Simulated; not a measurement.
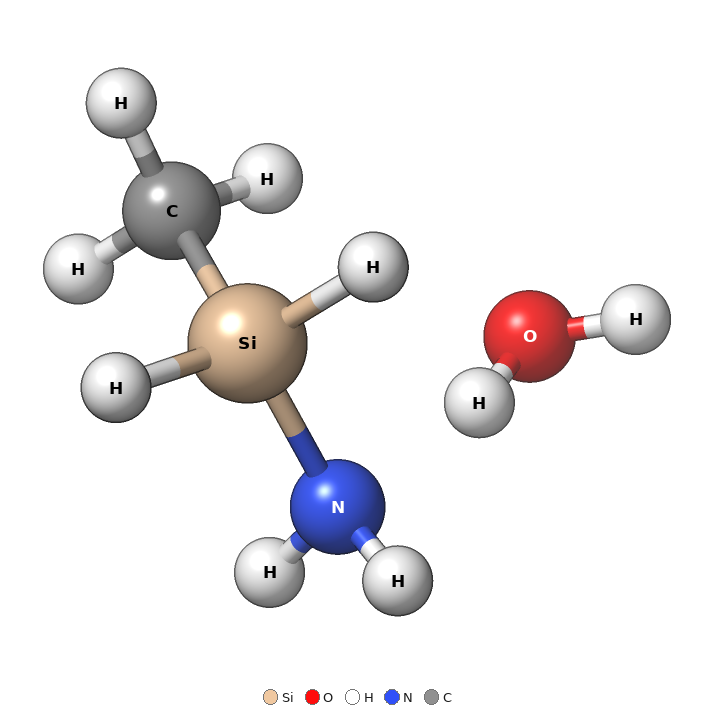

Ball-and-stick drawing of a structure.

The computed structure is the end point of a PBE0-D4/def2-TZVP optimisation.

What does the picture show?

It has 13 atoms: 1 carbon, 9 hydrogen, 1 nitrogen, 1 oxygen and 1 silicon (CH₉NOSi). Judged by distances it falls into 2 fragments: CH7NSi, H2O. This geometry has C1 symmetry. Coordination, clear cases only: 1 Si tetrahedral; 1 O bent; 1 C tetrahedral.

Cost: a run of the PBE0-D4/def2-TZVP calculation behind this (13 atoms in its input) needed 5.4 min of wall time on 4 threads of Arm Neoverse V1. The host was shared, and the program was a development build.
